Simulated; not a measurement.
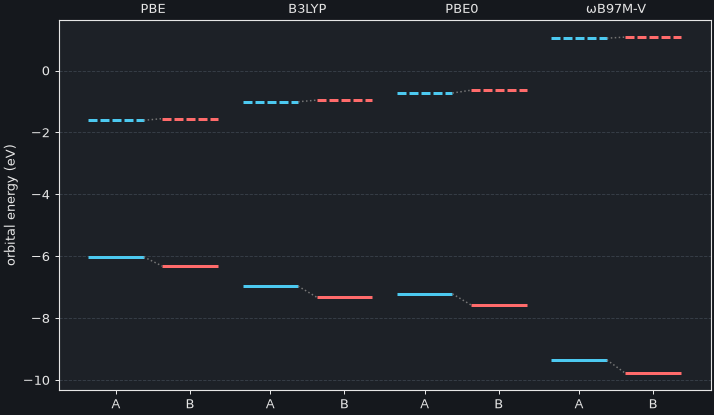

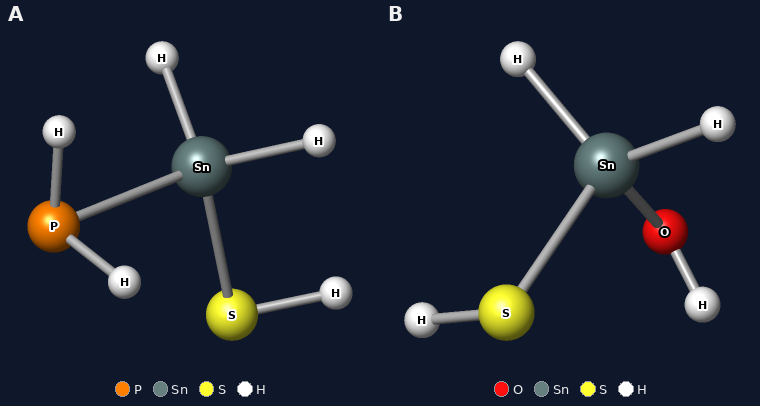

One change: A, SnPH₅S (SMILES [PH2][SnH2][SH]), becomes B, SnH₄SO (SMILES [OH][SnH2][SH]). PH₂ on Sn is replaced by OH. HOMO (solid) and LUMO (dashed) computed in def2-TZVPP at PBE0-D4/def2-TZVP geometries, both minima by their frequencies, gas phase. Empty levels above zero depend strongly on the basis.

What does the change do to HOMO and LUMO?

PBE: the HOMO falls by 0.30 eV, the LUMO rises by 0.06 eV, and the separation goes from 4.41 to 4.76 eV. B3LYP: the HOMO falls by 0.36 eV, the LUMO rises by 0.05 eV, and the separation goes from 5.96 to 6.36 eV. PBE0: the HOMO falls by 0.36 eV, the LUMO rises by 0.09 eV, and the separation goes from 6.49 to 6.94 eV. ωB97M-V: the HOMO falls by 0.43 eV, the LUMO rises by 0.04 eV, and the separation goes from 10.39 to 10.86 eV.

Do the functionals agree on the effect?

They agree on the direction for both levels; the HOMO shift lies between −0.43 and −0.30 eV and the LUMO shift between 0.04 and 0.09 eV, while the separations themselves differ by up to 6.1 eV between functionals.

Caveats: core potentials past krypton; spin-orbit coupling is left out, and with Sn it can shift these values.
